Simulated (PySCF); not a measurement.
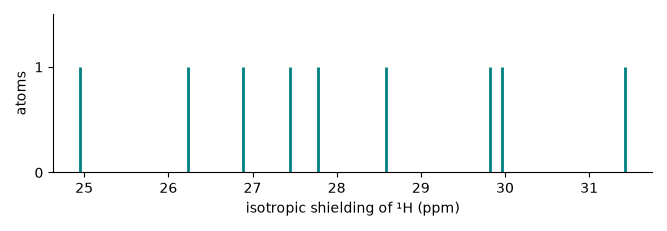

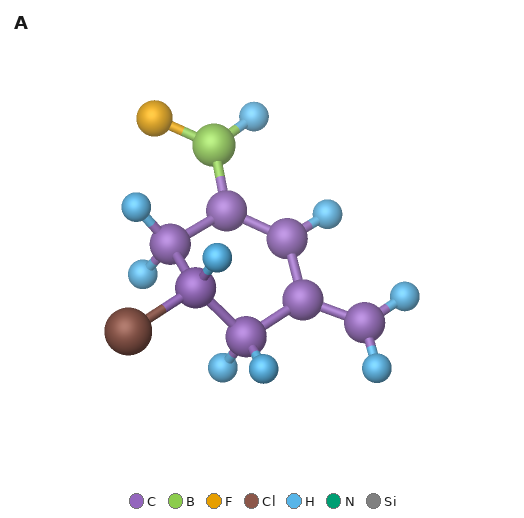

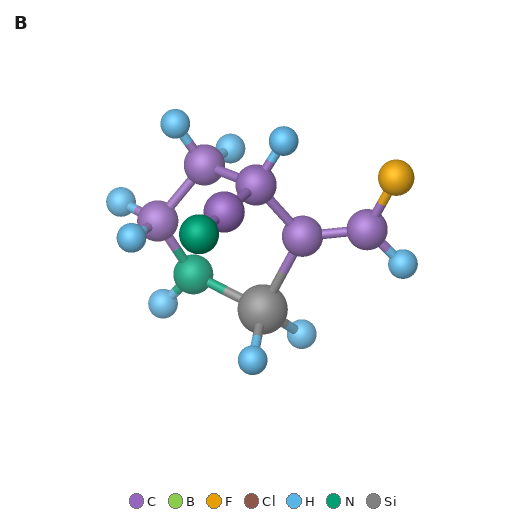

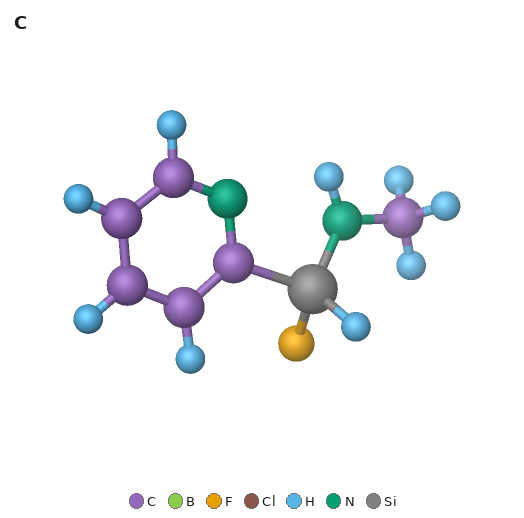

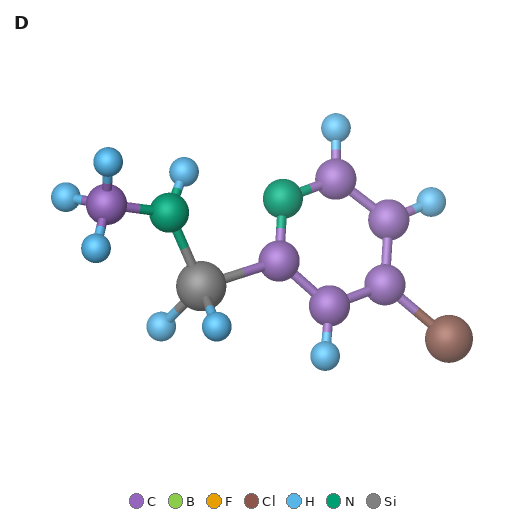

The sticks are computed shieldings of one of the molecules, for one fixed geometry (GFN2-xTB) with near-equal lines merged to their mean. Low shielding means a high chemical shift. Method: GIAO PBE0/pcSseg-1 NMR shielding, non-relativistic, gas phase (PySCF 2.14.0).

Match the spectrum to a structure.

Answer. B, `N#C[C@@H]1CCN[SiH2]/C1=C/F`. Its 9 H atoms give lines at 24.95, 26.23, 26.88, 27.45, 27.78, 28.59, 29.83, 29.96, 31.42 ppm.

The geometry is semi-empirical. Around B, Si such bond lengths and angles can be off by a tenth of an ångström or more and by several degrees, and values that hang on the shape move with them.

Run times: 4 timed runs behind this (PBE0/pcSseg-1 NMR shielding; inputs of 19 atoms) needed 84 s to 1.7 min of wall time each, on one thread of Arm Neoverse N1. The hosts were shared, so the times are rough.
